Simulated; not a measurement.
# C2H9BSi: molecular dynamics

The plan is to follow the molecule's vibrations and see whether its bonds hold. The start is relaxed first. Runs: 250 steps of 0.5 fs under a Nosé-Hoover thermostat at 700 K; 250 steps of 0.5 fs under a Langevin thermostat at 300 K. SMILES of the start: CB[SiH2]C.

All numbers below are computed with an electronic-structure code (RKS B3LYP/STO-3G).

## 1. The structure to begin with

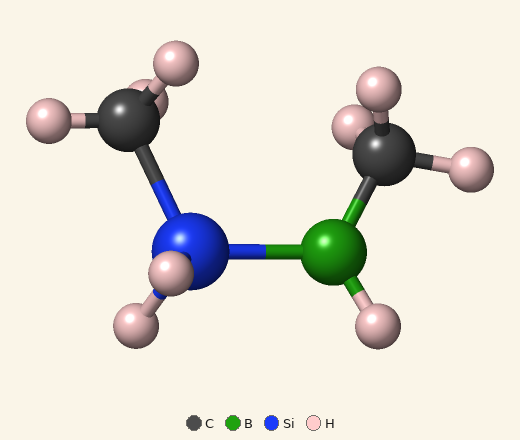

The starting structure, seen from a chosen angle (carbon dark grey, boron green, silicon blue, hydrogen pink).

Coordinates:

```xyz
13

C    -1.6878    0.6226    0.2665
B    -1.1254   -0.4874   -0.6481
Si    0.7511   -0.8603   -0.6213
C     1.7217    0.2991    0.5800
H    -2.8298    0.7175    0.0723
H    -1.5373    0.4646    1.3227
H    -1.2467    1.6410   -0.0125
H    -1.7867   -1.1041   -1.3575
H     1.3472   -0.6591   -1.9121
H     0.9963   -2.2510   -0.1554
H     1.2204    0.1489    1.6231
H     2.7523    0.0682    0.6114
H     1.4452    1.3654    0.2457
```

## 2. Relaxing the start

Input file input.yaml:

```yaml
crystal:
  periodic: [false, false, false]
  atoms:
    - { symbol: C, position_ang: [-1.6878, 0.6226, 0.2665] }
    - { symbol: B, position_ang: [-1.1254, -0.4874, -0.6481] }
    - { symbol: Si, position_ang: [0.7511, -0.8603, -0.6213] }
    - { symbol: C, position_ang: [1.7217, 0.2991, 0.58] }
    - { symbol: H, position_ang: [-2.8298, 0.7175, 0.0723] }
    - { symbol: H, position_ang: [-1.5373, 0.4646, 1.3227] }
    - { symbol: H, position_ang: [-1.2467, 1.641, -0.0125] }
    - { symbol: H, position_ang: [-1.7867, -1.1041, -1.3575] }
    - { symbol: H, position_ang: [1.3472, -0.6591, -1.9121] }
    - { symbol: H, position_ang: [0.9963, -2.251, -0.1554] }
    - { symbol: H, position_ang: [1.2204, 0.1489, 1.6231] }
    - { symbol: H, position_ang: [2.7523, 0.0682, 0.6114] }
    - { symbol: H, position_ang: [1.4452, 1.3654, 0.2457] }
basis:
  gaussian: { orbitals: STO-3G }
hamiltonian:
  xc: b3lyp
relax:
  f_tol: 0.02
  max_steps: 40
scf:
  lower_state_search: "off"
```

The run is started by

```
$ dft run input.yaml --threads 1 --pin off --max-ram 2048MiB --backend cpu --events-out ev --progress --plain --runs-dir out
```

Log, shortened:

```text
Warning: RAYON_NUM_THREADS=1 ignored (pool sized by the plan → 1); use --threads N
[...]
Functional definition: B3LYP
[...]
468 factors; integrals over basis functions are off by at most 2.0e-5 eV
[...]
mean field -10649.26862012 eV, -391.3534034558 hartree, gradient 2.5e-6 eV, S^2 0.000000; 0 other end points of the search recorded, 0 dependent functions left out
[...]
reference -10649.26881974 eV, -391.3534107917 hartree; 20, 20 occupied and 13, 13 virtual orbitals, 468 factors
relax step   1: F+E_penalty+E_count = -10649.26862012 eV  Δ(F+E_penalty+E_count) = +0.000e0 eV  max|allowed force component| = 5.052e0 eV/Å  Δτ_max = 0.0000 Å  (13 SCF iters, accepted)
[...]
relax step   4: F+E_penalty+E_count = -10649.86789244 eV  Δ(F+E_penalty+E_count) = -2.481e-3 eV  max|allowed force component| = 4.997e-2 eV/Å  Δτ_max = 0.0200 Å  (17 SCF iters, accepted)
[...]
relax step   7: F+E_penalty+E_count = -10649.86901426 eV  Δ(F+E_penalty+E_count) = -3.806e-4 eV  max|allowed force component| = 3.224e-2 eV/Å  Δτ_max = 0.0420 Å  (15 SCF iters, accepted)
[...]
relax step  10: F+E_penalty+E_count = -10649.87223079 eV  Δ(F+E_penalty+E_count) = -1.108e-3 eV  max|allowed force component| = 2.224e-1 eV/Å  Δτ_max = 0.0975 Å  (16 SCF iters, accepted)
[...]
relax step  11: F+E_penalty+E_count = -10649.87283912 eV  Δ(F+E_penalty+E_count) = -6.083e-4 eV  max|allowed force component| = 2.417e-1 eV/Å  Δτ_max = 0.0606 Å  (16 SCF iters, accepted)
[...]
relax step  12: F+E_penalty+E_count = -10649.87055422 eV  Δ(F+E_penalty+E_count) = +2.285e-3 eV  max|allowed force component| = 4.218e-1 eV/Å  Δτ_max = 0.1540 Å  (16 SCF iters, rejected (line search))
[...]
468 factors; integrals over basis functions are off by at most 2.2e-5 eV
[...]
mean field -10649.87789786 eV, -391.3757939999 hartree, gradient 1.8e-6 eV, S^2 0.000000; 0 other end points of the search recorded, 0 dependent functions left out
[...]
reference -10649.87810111 eV, -391.3758014690 hartree; 20, 20 occupied and 13, 13 virtual orbitals, 468 factors
```

## 3. More of the same log: start relaxed

Output, continued:

```text
relax step  13: F+E_penalty+E_count = -10649.87789786 eV  Δ(F+E_penalty+E_count) = -5.059e-3 eV  max|allowed force component| = 1.427e-1 eV/Å  Δτ_max = 0.0756 Å  (16 SCF iters, accepted)
these checks for a lower state are left out or cut short: stability, starts, cluster_reference, orbital_swaps, neighbouring_geometries, increment
468 factors; integrals over basis functions are off by at most 2.3e-5 eV
mean field -10649.88066957 eV, -391.3758958584 hartree, gradient 2.1e-6 eV, S^2 0.000000; 0 other end points of the search recorded, 0 dependent functions left out
the calculation of the forces begins
reference -10649.88087285 eV, -391.3759033286 hartree; 20, 20 occupied and 13, 13 virtual orbitals, 468 factors
relax step  14: F+E_penalty+E_count = -10649.88066957 eV  Δ(F+E_penalty+E_count) = -2.772e-3 eV  max|allowed force component| = 2.211e-2 eV/Å  Δτ_max = 0.0758 Å  (15 SCF iters, accepted)
these checks for a lower state are left out or cut short: stability, starts, cluster_reference, orbital_swaps, neighbouring_geometries, increment
468 factors; integrals over basis functions are off by at most 2.4e-5 eV
mean field -10649.88068282 eV, -391.3758963451 hartree, gradient 1.9e-6 eV, S^2 0.000000; 0 other end points of the search recorded, 0 dependent functions left out
the calculation of the forces begins
reference -10649.88088624 eV, -391.3759038207 hartree; 20, 20 occupied and 13, 13 virtual orbitals, 468 factors
relax step  15: F+E_penalty+E_count = -10649.88068282 eV  Δ(F+E_penalty+E_count) = -1.324e-5 eV  max|allowed force component| = 1.832e-1 eV/Å  Δτ_max = 0.1249 Å  (16 SCF iters, accepted)
these checks for a lower state are left out or cut short: stability, starts, cluster_reference, orbital_swaps, neighbouring_geometries, increment
468 factors; integrals over basis functions are off by at most 2.3e-5 eV
mean field -10649.88242103 eV, -391.3759602234 hartree, gradient 1.5e-6 eV, S^2 0.000000; 0 other end points of the search recorded, 0 dependent functions left out
the calculation of the forces begins
reference -10649.88262449 eV, -391.3759677002 hartree; 20, 20 occupied and 13, 13 virtual orbitals, 468 factors
relax step  16: F+E_penalty+E_count = -10649.88242103 eV  Δ(F+E_penalty+E_count) = -1.738e-3 eV  max|allowed force component| = 3.149e-2 eV/Å  Δτ_max = 0.0308 Å  (16 SCF iters, accepted)
these checks for a lower state are left out or cut short: stability, starts, cluster_reference, orbital_swaps, neighbouring_geometries, increment
468 factors; integrals over basis functions are off by at most 2.4e-5 eV
mean field -10649.88285501 eV, -391.3759761716 hartree, gradient 1.7e-6 eV, S^2 0.000000; 0 other end points of the search recorded, 0 dependent functions left out
the calculation of the forces begins
reference -10649.88305852 eV, -391.3759836506 hartree; 20, 20 occupied and 13, 13 virtual orbitals, 468 factors
relax step  17: F+E_penalty+E_count = -10649.88285501 eV  Δ(F+E_penalty+E_count) = -4.340e-4 eV  max|allowed force component| = 3.933e-2 eV/Å  Δτ_max = 0.0347 Å  (15 SCF iters, accepted)
these checks for a lower state are left out or cut short: stability, starts, cluster_reference, orbital_swaps, neighbouring_geometries, increment
468 factors; integrals over basis functions are off by at most 2.5e-5 eV
mean field evaluation 128: about -10649.9593 eV, gradient 3.8e-2 eV
mean field -10649.88061891 eV, -391.3758939966 hartree, gradient 2.5e-6 eV, S^2 0.000000; 0 other end points of the search recorded, 0 dependent functions left out
the calculation of the forces begins
reference -10649.88082235 eV, -391.3759014728 hartree; 20, 20 occupied and 13, 13 virtual orbitals, 468 factors
relax step  18: F+E_penalty+E_count = -10649.88061891 eV  Δ(F+E_penalty+E_count) = +2.236e-3 eV  max|allowed force component| = 2.704e-1 eV/Å  Δτ_max = 0.1321 Å  (15 SCF iters, rejected (line search))
these checks for a lower state are left out or cut short: stability, starts, cluster_reference, orbital_swaps, neighbouring_geometries, increment
468 factors; integrals over basis functions are off by at most 2.3e-5 eV
mean field -10649.88304308 eV, -391.3759830831 hartree, gradient 1.6e-6 eV, S^2 0.000000; 0 other end points of the search recorded, 0 dependent functions left out
the calculation of the forces begins
reference -10649.88324669 eV, -391.3759905656 hartree; 20, 20 occupied and 13, 13 virtual orbitals, 468 factors
relax step  19: F+E_penalty+E_count = -10649.88304308 eV  Δ(F+E_penalty+E_count) = -1.881e-4 eV  max|allowed force component| = 1.562e-2 eV/Å  Δτ_max = 0.0198 Å  (17 SCF iters, accepted)
these checks for a lower state are left out or cut short: stability, starts, cluster_reference, orbital_swaps, neighbouring_geometries, increment
468 factors; integrals over basis functions are off by at most 2.5e-5 eV
mean field -10649.88330023 eV, -391.3759925332 hartree, gradient 1.8e-6 eV, S^2 0.000000; 0 other end points of the search recorded, 0 dependent functions left out
the calculation of the forces begins
reference -10649.88350394 eV, -391.3760000197 hartree; 20, 20 occupied and 13, 13 virtual orbitals, 468 factors
relax step  20: F+E_penalty+E_count = -10649.88330023 eV  Δ(F+E_penalty+E_count) = -2.571e-4 eV  max|allowed force component| = 8.961e-2 eV/Å  Δτ_max = 0.0787 Å  (15 SCF iters, accepted)
these checks for a lower state are left out or cut short: stability, starts, cluster_reference, orbital_swaps, neighbouring_geometries, increment
468 factors; integrals over basis functions are off by at most 2.5e-5 eV
mean field -10649.88348597 eV, -391.3759993591 hartree, gradient 1.4e-6 eV, S^2 0.000000; 0 other end points of the search recorded, 0 dependent functions left out
the calculation of the forces begins
reference -10649.88368970 eV, -391.3760068461 hartree; 20, 20 occupied and 13, 13 virtual orbitals, 468 factors
relax step  21: F+E_penalty+E_count = -10649.88348597 eV  Δ(F+E_penalty+E_count) = -1.857e-4 eV  max|allowed force component| = 5.323e-2 eV/Å  Δτ_max = 0.0082 Å  (11 SCF iters, accepted)
these checks for a lower state are left out or cut short: stability, starts, cluster_reference, orbital_swaps, neighbouring_geometries, increment
468 factors; integrals over basis functions are off by at most 2.5e-5 eV
mean field evaluation 160: about -10649.8839 eV, gradient 1.6e-6 eV
mean field -10649.88388266 eV, -391.3760139374 hartree, gradient 1.6e-6 eV, S^2 0.000000; 0 other end points of the search recorded, 0 dependent functions left out
the calculation of the forces begins
reference -10649.88408620 eV, -391.3760214171 hartree; 20, 20 occupied and 13, 13 virtual orbitals, 468 factors
relax step  22: F+E_penalty+E_count = -10649.88388266 eV  Δ(F+E_penalty+E_count) = -3.967e-4 eV  max|allowed force component| = 9.285e-3 eV/Å  Δτ_max = 0.0202 Å  (16 SCF iters, accepted)
these checks for a lower state are left out or cut short: stability, starts, cluster_reference, orbital_swaps, neighbouring_geometries, increment
468 factors; integrals over basis functions are off by at most 2.5e-5 eV
mean field -10649.88402680 eV, -391.3760192342 hartree, gradient 1.7e-6 eV, S^2 0.000000; 0 other end points of the search recorded, 0 dependent functions left out
the calculation of the forces begins
reference -10649.88423003 eV, -391.3760267028 hartree; 20, 20 occupied and 13, 13 virtual orbitals, 468 factors
relax step  23: F+E_penalty+E_count = -10649.88402680 eV  Δ(F+E_penalty+E_count) = -1.441e-4 eV  max|allowed force component| = 1.855e-2 eV/Å  Δτ_max = 0.0313 Å  (16 SCF iters, accepted)
Total energy: -10649.88423003 eV, -391.3760267028 hartree
Atom 0 at    -1.853671     0.663888     0.221974 Å, force    -0.009433     0.015366    -0.006315 eV/Å
Atom 1 at    -1.107591    -0.375638    -0.692018 Å, force    -0.004035    -0.014700     0.004893 eV/Å
Atom 2 at     0.810551    -0.825477    -0.578813 Å, force    -0.001240     0.005158    -0.001946 eV/Å
Atom 3 at     1.785489     0.201455     0.660356 Å, force     0.002390     0.000798     0.001460 eV/Å
Atom 4 at    -2.838388     0.290262     0.547999 Å, force     0.017816     0.008083    -0.002915 eV/Å
Atom 5 at    -1.295013     1.006397     1.104321 Å, force    -0.009631    -0.001022    -0.012780 eV/Å
Atom 6 at    -2.066768     1.555209    -0.399945 Å, force     0.001029    -0.013850     0.018553 eV/Å
Atom 7 at    -1.756432    -0.905670    -1.519512 Å, force     0.001436     0.003262    -0.000380 eV/Å
Atom 8 at     1.423644    -0.680033    -1.883159 Å, force     0.002139     0.000062    -0.000067 eV/Å
Atom 9 at     0.936572    -2.223533    -0.217817 Å, force     0.000016    -0.000908    -0.000333 eV/Å
Atom 10 at     1.381562     0.097089     1.675394 Å, force    -0.000485    -0.001544    -0.000957 eV/Å
Atom 11 at     2.838385    -0.107066     0.691006 Å, force     0.000150     0.000224     0.000560 eV/Å
Atom 12 at     1.762160     1.268518     0.405014 Å, force    -0.000153    -0.000928     0.000229 eV/Å
Dipole moment:    -0.070781     0.084990     0.042407 e Å
Checks for a lower state left out: stability, starts, cluster_reference, orbital_swaps, neighbouring_geometries, increment
```

Wall time 41 s (1 thread of Arm Neoverse V1, shared host); peak memory 0.11 GiB.

Step by step:

```
step  energy from step 1 (eV)  largest force component (eV/Å)
   1                   0.0000                          5.0521
   2                  -0.5445                          0.6188
   3                  -0.5968                          0.1448
   4                  -0.5993                          0.0500
   5                  -0.5996                          0.0259
   6                  -0.6000                          0.0157
   7                  -0.6004                          0.0322
  8x                  -0.5969                          0.3796
   9                  -0.6025                          0.0340
  10                  -0.6036                          0.2224
  11                  -0.6042                          0.2417
 12x                  -0.6019                          0.4218
  13                  -0.6093                          0.1427
  14                  -0.6120                          0.0221
  15                  -0.6121                          0.1832
  16                  -0.6138                          0.0315
  17                  -0.6142                          0.0393
 18x                  -0.6120                          0.2704
  19                  -0.6144                          0.0156
  20                  -0.6147                          0.0896
  21                  -0.6149                          0.0532
  22                  -0.6153                          0.0093
  23                  -0.6154                          0.0186
```

Step 1 is the start. 3 steps were tried and not accepted (marked x).

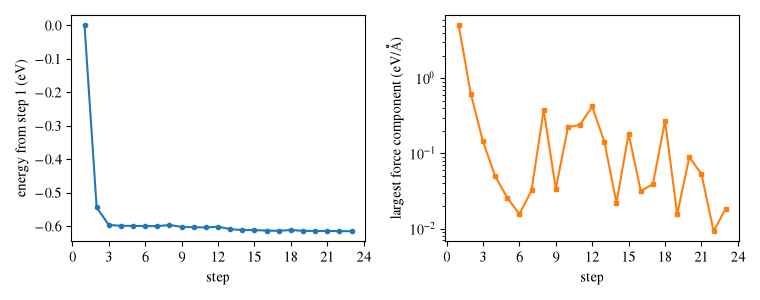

Energy and largest force along the relaxation.

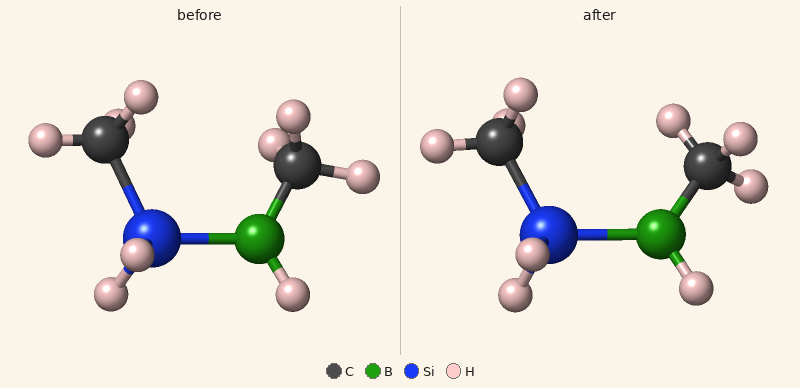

The structure before (left) and after (right), drawn at the same scale.

After: Bond lengths: C1–B2 1.572 Å, B2–Si3 1.973 Å, Si3–C4 1.882 Å, C1–H5 1.103 Å, C1–H6 1.099 Å, C1–H7 1.108 Å, B2–H8 1.178 Å, Si3–H9 1.449 Å, Si3–H10 1.449 Å, C4–H11 1.097 Å, C4–H12 1.098 Å, C4–H13 1.097 Å. Angles (14 of 21 angles, heavy atoms first): C1–B2–Si3 125.3°, B2–Si3–C4 114.6°, C1–B2–H8 116.4°, Si3–B2–H8 118.2°, B2–C1–H5 111.8°, B2–C1–H6 115.6°, B2–C1–H7 107.3°, B2–Si3–H9 109.7°, B2–Si3–H10 108.6°, C4–Si3–H9 108.6°, C4–Si3–H10 108.5°, Si3–C4–H11 111.5°, Si3–C4–H12 111.2°, Si3–C4–H13 111.5°.

## 4. Run 1

250 steps of 0.5 fs under a Nosé-Hoover thermostat at 700 K, from the relaxed start.

Input file input.yaml:

```yaml
crystal:
  periodic: [false, false, false]
  atoms:
    - { symbol: C, position_ang: [-1.853671, 0.663888, 0.221974] }
    - { symbol: B, position_ang: [-1.107591, -0.375638, -0.692018] }
    - { symbol: Si, position_ang: [0.810551, -0.825477, -0.578813] }
    - { symbol: C, position_ang: [1.785489, 0.201455, 0.660356] }
    - { symbol: H, position_ang: [-2.838388, 0.290262, 0.547999] }
    - { symbol: H, position_ang: [-1.295013, 1.006397, 1.104321] }
    - { symbol: H, position_ang: [-2.066768, 1.555209, -0.399945] }
    - { symbol: H, position_ang: [-1.756432, -0.90567, -1.519512] }
    - { symbol: H, position_ang: [1.423644, -0.680033, -1.883159] }
    - { symbol: H, position_ang: [0.936572, -2.223533, -0.217817] }
    - { symbol: H, position_ang: [1.381562, 0.097089, 1.675394] }
    - { symbol: H, position_ang: [2.838385, -0.107066, 0.691006] }
    - { symbol: H, position_ang: [1.76216, 1.268518, 0.405014] }
basis:
  gaussian: { orbitals: STO-3G }
hamiltonian:
  xc: b3lyp
md:
  timestep: 0.5
  n_steps: 250
  ensemble: nvt_nose_hoover
  temperature: 700.0
  initial_velocities: maxwell_boltzmann
  seed: 612623
  nose_hoover: { tau: 20.0, chain_length: 1 }
scf:
  lower_state_search: "off"
```

The run is started by

```
$ dft run input.yaml --threads 1 --pin off --max-ram 2048MiB --backend cpu --events-out ev --progress --plain --runs-dir out
```

Log, shortened:

```text
Warning: RAYON_NUM_THREADS=1 ignored (pool sized by the plan → 1); use --threads N
[...]
[... 1 set-up line as earlier in the session ...]
[...]
465 factors; integrals over basis functions are off by at most 1.5e-5 eV
[...]
mean field -10649.88402316 eV, -391.3760191004 hartree, gradient 7.8e-6 eV, S^2 0.000000; 0 other end points of the search recorded, 0 dependent functions left out
[...]
reference -10649.88422610 eV, -391.3760265584 hartree; 20, 20 occupied and 13, 13 virtual orbitals, 465 factors
md step     0: t =     0.00 fs  T =   700.0 K  F+E_penalty+E_count = -10649.88402316 eV  E_kin = 0.995302 eV  conserved = -10648.88872117 eV  (11 SCF iters)
[...]
md step    18: t =     9.00 fs  T =   375.5 K  F+E_penalty+E_count = -10649.38973626 eV  E_kin = 0.533867 eV  conserved = -10648.88542903 eV  (17 SCF iters)
[...]
md step    36: t =    18.00 fs  T =   474.3 K  F+E_penalty+E_count = -10649.37818091 eV  E_kin = 0.674408 eV  conserved = -10648.88559580 eV  (16 SCF iters)
[...]
md step    54: t =    27.00 fs  T =   480.7 K  F+E_penalty+E_count = -10649.13194594 eV  E_kin = 0.683557 eV  conserved = -10648.88380537 eV  (17 SCF iters)
[...]
md step    71: t =    35.50 fs  T =   641.7 K  F+E_penalty+E_count = -10648.96963241 eV  E_kin = 0.912379 eV  conserved = -10648.88318471 eV  (17 SCF iters)
md step    72: t =    36.00 fs  T =   606.8 K  F+E_penalty+E_count = -10648.89809618 eV  E_kin = 0.862855 eV  conserved = -10648.88255247 eV  (17 SCF iters)
```

## 5. More of the same log: dynamics from the start

The log, continued, shortened:

```text
md step    73: t =    36.50 fs  T =   584.9 K  F+E_penalty+E_count = -10648.84597538 eV  E_kin = 0.831609 eV  conserved = -10648.88222162 eV  (17 SCF iters)
[...]
md step    97: t =    48.50 fs  T =   919.9 K  F+E_penalty+E_count = -10648.68635667 eV  E_kin = 1.308009 eV  conserved = -10648.88057211 eV  (16 SCF iters)
[...]
md step   121: t =    60.50 fs  T =   888.6 K  F+E_penalty+E_count = -10648.19508305 eV  E_kin = 1.263532 eV  conserved = -10648.87856483 eV  (17 SCF iters)
[...]
md step   145: t =    72.50 fs  T =  1097.4 K  F+E_penalty+E_count = -10648.75492646 eV  E_kin = 1.560402 eV  conserved = -10648.88245527 eV  (16 SCF iters)
[...]
md step   169: t =    84.50 fs  T =   742.0 K  F+E_penalty+E_count = -10648.87783876 eV  E_kin = 1.055045 eV  conserved = -10648.88441607 eV  (16 SCF iters)
md step   170: t =    85.00 fs  T =   725.9 K  F+E_penalty+E_count = -10648.87825118 eV  E_kin = 1.032075 eV  conserved = -10648.88344628 eV  (16 SCF iters)
md step   171: t =    85.50 fs  T =   708.4 K  F+E_penalty+E_count = -10648.87594213 eV  E_kin = 1.007177 eV  conserved = -10648.88219488 eV  (16 SCF iters)
```

## 6. The output, continued: dynamics from the start

The log, continued, shortened:

```text
md step   172: t =    86.00 fs  T =   703.9 K  F+E_penalty+E_count = -10648.89208947 eV  E_kin = 1.000847 eV  conserved = -10648.88117828 eV  (16 SCF iters)
[...]
md step   191: t =    95.50 fs  T =   569.5 K  F+E_penalty+E_count = -10649.17100431 eV  E_kin = 0.809720 eV  conserved = -10648.88392488 eV  (17 SCF iters)
[...]
md step   210: t =   105.00 fs  T =   347.2 K  F+E_penalty+E_count = -10649.19695058 eV  E_kin = 0.493640 eV  conserved = -10648.88386694 eV  (16 SCF iters)
[...]
md step   229: t =   114.50 fs  T =   379.8 K  F+E_penalty+E_count = -10649.39076258 eV  E_kin = 0.540002 eV  conserved = -10648.88392815 eV  (17 SCF iters)
[...]
md step   248: t =   124.00 fs  T =   330.2 K  F+E_penalty+E_count = -10649.37918245 eV  E_kin = 0.469566 eV  conserved = -10648.88475038 eV  (16 SCF iters)
[...]
Atom 5 at    -1.974761    -0.100546     0.989195 Å, force    -0.852839     0.406813     1.072133 eV/Å
Atom 6 at    -1.981732     1.601647     0.257921 Å, force     0.220746    -1.015239     0.255876 eV/Å
Atom 7 at    -0.936549     0.535073    -1.969937 Å, force     0.175798    -1.040974     1.446925 eV/Å
Atom 8 at     1.539958    -1.518245    -1.399702 Å, force    -0.546544     0.111682    -0.393417 eV/Å
Atom 9 at     0.562272    -2.127608     0.515013 Å, force    -0.165572     0.395323     0.326639 eV/Å
Atom 10 at     1.855358     1.226466    -0.239106 Å, force     0.591968    -0.279465     0.800045 eV/Å
Atom 11 at     1.597363     0.484112     1.421052 Å, force     0.792176     0.635137     0.058537 eV/Å
Atom 12 at     2.999847    -0.082666     0.372996 Å, force    -0.041700     0.331069     0.199046 eV/Å
Dipole moment:    -0.136777     0.049208     0.083393 e Å
Checks for a lower state left out: stability, starts, cluster_reference, orbital_swaps, neighbouring_geometries, increment
```

Run time: 6.5 min. Hardware: 1 thread of Arm Neoverse V1, shared host; peak memory 0.08 GiB.

(Part 1 of 2 ends here.)
